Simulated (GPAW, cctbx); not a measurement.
# VO₂: does the functional change the density? PBE, LDA and r²SCAN

VO₂ (space group P4₂/mnm, No. 136), a = 4.602 Å and c = 2.851 Å. The same cell was run with PBE, LDA and r²SCAN in GPAW, and the bars show how far three structure factors of the conventional cell lie from those by PBE. The cell and the atoms were relaxed with PBE first. The run is spin-polarised and started ferromagnetic. Core electrons are frozen as in free atoms, for r²SCAN as in those by PBE.

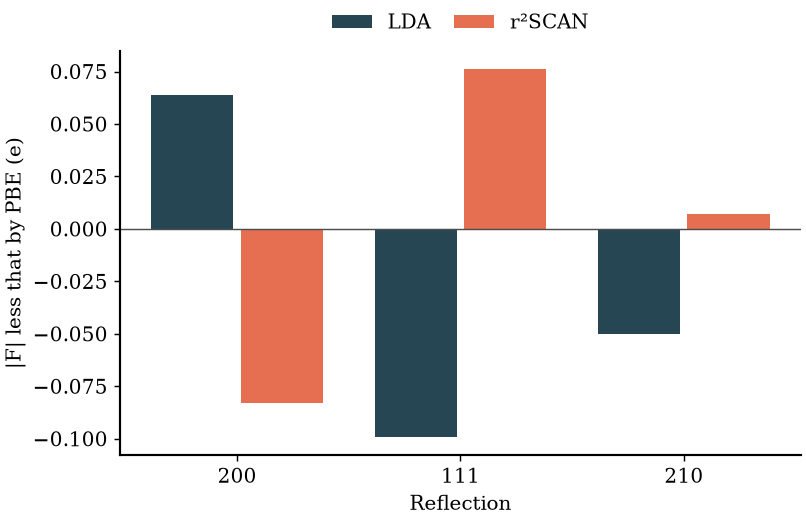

```
functional  F(200) (e)  F(111) (e)  F(210) (e)
       PBE      14.649      19.077      11.417
       LDA      14.713      18.978      11.367
    r²SCAN      14.566      19.153      11.424
```

The largest difference is −0.099 e, by LDA on 111. For comparison, bonding itself changes |F| of 111 by 0.813 e with PBE, so the choice of functional is a small correction to it.

Unless a measurement is named, the values are calculated.

Wall times of the underlying runs (VO2), on shared hosts:

| program | run | level | atoms | k-mesh | cutoff | hardware | runs | wall time |
| --- | --- | --- | --- | --- | --- | --- | --- | --- |
| GPAW | SCF and density | PBE, spin-polarised | 6 | 7×4×4 | 550 eV | 4 MPI ranks of Arm Neoverse V2 | 1 | 21 s |
| cctbx | structure factors | – | – | – | – | 1 thread of Arm Neoverse V2 | 2 | 0.22 to 0.71 s each |
| GPAW | SCF and density | LDA, spin-polarised | 6 | 7×4×4 | 550 eV | 4 MPI ranks of Arm Neoverse V2 | 1 | 20 s |
| GPAW | SCF and density | r2SCAN, spin-polarised | 6 | 7×4×4 | 550 eV | 4 MPI ranks of Arm Neoverse V2 | 1 | 53 s |

Each time is that of one step. Some steps read the files of earlier runs, which need not all be listed here.
